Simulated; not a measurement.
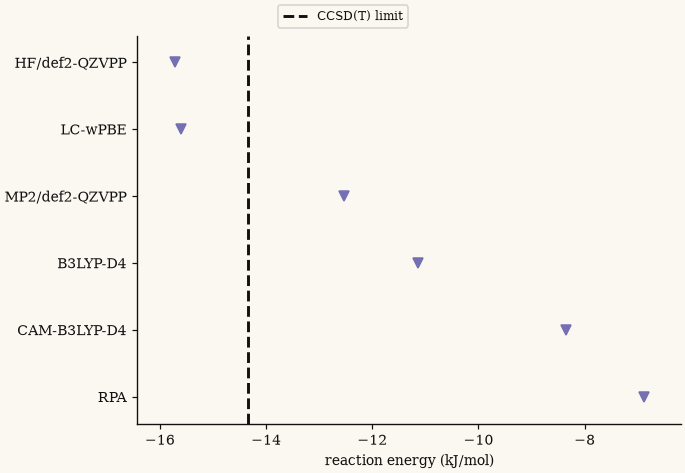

Electronic reaction energy of C₂H₇AlFN (C[N](C)[AlH][F]) + CH₄S (CS) → CH₄AlFS (C[S][AlH][F]) + C₂H₇N (CNC) (SMILES in brackets) at several levels (functionals in def2-TZVPP unless a basis is named), isolated molecules at PBE0-D4 triple-zeta geometries, minima by their frequencies, no zero-point or thermal terms. The line is frozen-core CCSD(T) at the basis limit (MP2 extrapolated from triple and quadruple zeta, plus CCSD(T) less MP2 in a smaller set). RPA holds a correlation term that converges slowly with the basis, so part of the distance to the limit is basis error. No dispersion term is added to LC-wPBE. The distance of MP2/def2-QZVPP to the limit includes basis error.

Which level comes closest to the line (CCSD(T) limit), and which misses most?

Answer. Closest LC-wPBE (−15.6 kJ/mol), against −14.3 kJ/mol; farthest RPA (−6.9 kJ/mol).

Give the values.

Answer.
| level | kJ/mol | less CCSD(T) limit |
| --- | --- | --- |
| HF/def2-QZVPP | −15.7 | −1.4 |
| LC-wPBE | −15.6 | −1.3 |
| MP2/def2-QZVPP | −12.5 | 1.8 |
| B3LYP-D4 | −11.1 | 3.2 |
| CAM-B3LYP-D4 | −8.4 | 6.0 |
| RPA | −6.9 | 7.5 |
| CCSD(T) limit | −14.3 | 0.0 |

Caveats: one conformer of each flexible molecule.
